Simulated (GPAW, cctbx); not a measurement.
# WC: deformation density and structure factors from DFT

Question: by how much does bonding change the X-ray structure factors of WC, how firmly does DFT give the change, and what does a routine refinement make of it?

The start was typed in with rough parameters and relaxed. All numbers below are calculated.

## 1. Find the equilibrium geometry

The density hangs on the geometry, so cell and atoms are relaxed first, with the symmetry held. The cutoff is set higher than for the density because stress converges slowly with plane waves.

Settings: GPAW 26.7.0, PBE, 670 eV, 8×9×9 k-points (along the axes of the calculation cell), Fermi–Dirac width 0.1 eV, BFGS to 0.03 eV/Å.

```text
cell
1.0
     0.000000000    0.000000000    2.850000000
     2.920000000    0.000000000    0.000000000
    -1.460000000    2.528794179    0.000000000
W C
1 1
Direct
0.000000000 0.000000000 0.000000000
0.500000000 0.333333333 0.666666667
```

```console
$ OMP_NUM_THREADS=1 mpirun -n 4 gpaw python run.py > gpaw.log
```

```text
BFGS:    0      -21.119513        0.074777
BFGS:    1      -21.119604        0.045934
BFGS:    2      -21.119671        0.004209
cell  2.8457 2.9221 2.9221  120.00 90.00 90.00
volume 21.043 A^3, largest force 0.000 eV/A, largest stress 0.06 GPa
```

After 2 steps the volume has changed by 0.0 % and the energy by 0.000 eV; the largest stress left is 0.06 GPa. It took 9.2 s on 4 cores of Arm Neoverse V2 (shared host), peak memory 0.66 GiB.

Relaxed structure: P-6m2 (no. 187), a = 2.9221 Å, b = 2.9221 Å, c = 2.8457 Å, α = 90.00°, β = 90.00°, γ = 120.00°.

| atom | mult. | x | y | z |
| --- | --- | --- | --- | --- |
| W1 | 1 | 0 | 0 | 0 |
| C1 | 1 | 1/3 | 2/3 | 1/2 |

## 2. The all-electron density

X-rays see the whole electron density, so the PAW density is rebuilt with its core regions. Subtracting spherical free atoms from the same code cancels the cores and leaves the deformation density Δρ, the part due to bonding.

Settings: PBE, 550 eV, 8×9×9 k-points (along the axes of the calculation cell), Fermi–Dirac width 0.1 eV; primitive cell of 2 atoms.

```console
$ OMP_NUM_THREADS=1 mpirun -n 4 gpaw python run.py > gpaw.log
```

```text
|iter:   1|       0s |  -22.645802 | -0.06 |       |
|iter:   2|       0s |  -22.163867 | -2.15 | -0.93 |
|iter:   3|       0s |  -21.095698 | -1.21 | -0.99 |
...
|iter:   6|       1s |  -21.110969c| -5.25 | -3.06 |
|iter:   7|       1s |  -21.110968c| -6.54 | -3.63 |
|iter:   8|       1s |  -21.110967c| -7.90c| -4.29c|
```

```text
grid (32, 32, 32)  electrons 80.000  moved by bonding 0.504 e
deformation density beyond 0.5 A of the nuclei: max 0.130, min -0.139 e/A^3
atom        x       y       z   Voronoi charge  moment
W 1    0.0000  0.0000  0.0000      0.351       0.00
C 2    0.5000  0.3333  0.6667     -0.351       0.00
mean inner potential of superposed free atoms 33.910 V
total magnetic moment 0.000 muB
```

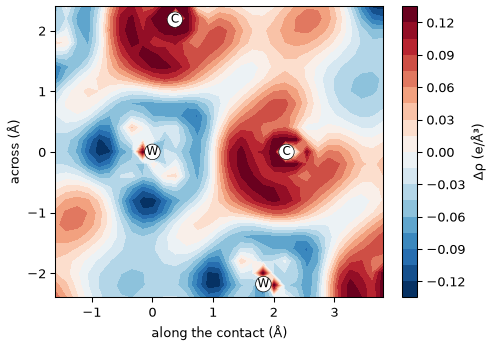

Deformation density in a plane through the shortest contact of the W atom at the origin; red gains electrons, blue loses them.

C gains most (-0.35 e) and W loses most (+0.35 e), as electronegativity suggests. Such charges fall far short of formal ones, since overlapping free atoms already put density on their neighbours. Along the shortest contact from the W atom at the map's origin, W–C at 2.21 Å, Δρ is +0.04 e/Å³ at the midpoint and highest, +0.13, 1.46 Å from W (points within 0.5 Å of a nucleus left out): little piles up between the atoms. At the midpoints of other shortest contacts it is +0.02 (W–W, 2.85 Å) and -0.01 (C–C, 2.85 Å) e/Å³. Point values carry grid noise of about 0.01 e/Å³. The run needed 8 iterations, 4.6 s.

## 3. Structure factors

The Fourier components of Δρ, added to those of the free atoms, give the static X-ray structure factors; the Mott–Bethe relation turns them into the Fourier components V of the potential that fast electrons feel.

```text
static structure factors of the conventional cell: F in electrons, V (Mott-Bethe) in volts
   h  k  l      d  |F| table  |F| free   |F| DFT   change   |V| free  |V| DFT  change %
   0  0  1  2.8457    60.340    60.299    60.016   -0.282    13.584   14.082      3.7
   1  0  0  2.5306    60.947    60.882    60.683   -0.198    14.519   14.753      1.6
   1  0  1  1.8910    59.441    59.322    59.258   -0.064    13.975   14.013      0.3
   1  1  0  1.4610    55.013    54.931    54.967    0.036    11.656   11.639     -0.1
   0  0  2  1.4228    54.371    54.298    54.335    0.037    11.334   11.318     -0.1
   1  1  1  1.2997    48.113    48.052    48.114    0.061     7.340    7.318     -0.3
   2  0  0  1.2653    48.530    48.482    48.511    0.029     7.956    7.951     -0.1
   1  0  2  1.2403    48.066    48.023    48.102    0.079     7.798    7.774     -0.3
   2  0  1  1.1562    48.241    48.221    48.283    0.062     8.452    8.435     -0.2
   1  1  2  1.0193    45.847    45.828    45.831    0.003     7.734    7.733     -0.0
   2  1  0  0.9565    41.731    41.692    41.718    0.025     5.893    5.888     -0.1
   0  0  3  0.9486    40.679    40.638    40.680    0.042     5.363    5.354     -0.2
   2  0  2  0.9455    41.441    41.400    41.378   -0.022     5.816    5.819      0.1
   2  1  1  0.9066    41.981    41.927    41.917   -0.010     6.321    6.322      0.0
```

The largest X-ray change is -0.28 e on 001, 0.5 % of |F|. For electrons V goes as (Z − F)/g², so a change of F counts against Z − F, which is small at low angle and wherever the atoms' terms cancel: |V| of 001 moves by +3.7 % (13.58 to 14.08 V) against -0.5 % in |F|. The last three rows change by 0.04 e or less, against 0.28 e at the top: the effect is concentrated at low angle. The tabulated Hartree–Fock atoms differ from the free DFT atoms by up to 0.12 e, so the choice of reference atom matters too.

## 4. The functional ladder

The same geometry is run with other functionals, to see whether the bonding signal is larger than the spread between approximations. Free atoms are LDA for LDA and PBE otherwise; meta-GGAs and hybrids keep PBE cores. Any other changed setting is in the row's label.

| run | ΔF 001 (e) | ΔF 100 (e) | ΔF 102 (e) | q(C) (e) | moved (e) | time |
| --- | --- | --- | --- | --- | --- | --- |
| PBE | -0.282 | -0.198 | +0.079 | -0.351 | 0.504 | 4.6 s |
| LDA | -0.278 | -0.191 | +0.073 | -0.340 | 0.491 | 4.3 s |
| RPBE | -0.281 | -0.198 | +0.082 | -0.353 | 0.504 | 4.6 s |
| r2SCAN | -0.275 | -0.189 | +0.089 | -0.357 | 0.529 | 7.4 s |
| PBE 300 eV | -0.269 | -0.192 | +0.090 | -0.344 | 0.476 | 3.6 s |
| PBE 750 eV | -0.282 | -0.198 | +0.080 | -0.352 | 0.489 | 6.1 s |
| PBE 3×3×3 | -0.275 | -0.210 | +0.090 | -0.359 | 0.506 | 3.3 s |
| PBE 150 eV (unsound) | -0.129 | -0.128 | +0.158 | -0.272 | 0.612 | 3.3 s |

At the base's settings ΔF(001) spans -0.282 to -0.275 e, a spread of 2 % of the PBE value; over the three listed reflections the spread is at most 20 %, so sign and size hold across the functionals. The run marked unsound (cutoff far too low) misses ΔF(001) by 0.153 e. Times are from shared hosts.

## 5. What a spherical-atom refinement makes of it

Routine crystallography fits spherical atoms. To see the bias, intensities are simulated from tabulated atoms plus the DFT change ΔF, so that bonding alone can misfit (676 reflections of the full sphere, merged to the counts below, to 0.5 Å, 0.5 % proportional noise plus counting noise, assumed isotropic U as listed, Δρ smeared by the mean U) and refined with cctbx over different ranges.

```
                    range  data      R1  GooF  U W1 (true 0.0022)  U C1 (true 0.005)  largest shift (Å)  Δρ max, min (e/Å³)
                 all data    90  0.0019  1.18              0.0022             0.0052             0.0000         0.18, -0.24
 low resolution, d > 0.84    26  0.0016  1.26              0.0021             0.0071             0.0000         0.12, -0.12
     high order, d < 0.75    57  0.0019  1.03              0.0022             0.0051             0.0000         0.23, -0.12
occupancies free, d > 0.7    40  0.0018  1.29              0.0023             0.0066             0.0000         0.16, -0.14
```

With all data GooF is 1.18, so at this noise the bonding hardly shows; the top residual peak, near noise level, lies 0.70 Å from W and 1.83 Å from C. No U is off by more than 3 s.u. at low resolution. Symmetry fixes every coordinate, so the shifts are zero by construction. With W1 held at 1 and the scale free, the other occupancies refine to C1 1.014(0.025), within three s.u. of full.

## 6. Answer

Bonding moves 0.50 e in the primitive cell of WC and changes the structure factors of the conventional cell in the table above by at most 0.28 e (001, 0.5 %). The shortest bond, W–C, has Δρ = +0.04 e/Å³ at its midpoint. At the base's settings ΔF(001) spans -0.282 to -0.275 e, a spread of 2 % of the PBE value; over the three listed reflections the spread is at most 20 %, so sign and size hold across the functionals. With all data GooF is 1.18, so at this noise the bonding hardly shows. Limits: static density, frozen cores, no spin–orbit coupling.

[Outputs are excerpts: Python notices, other lines and further rows are left out; steps that failed or that the build refused (PBEsol, TPSS) are not shown.]

[Logs are printed without paths, hosts, clocks, repeated set-up lines and the standing remarks that a program may print on its own settings, such as how far it seeks lower states.]
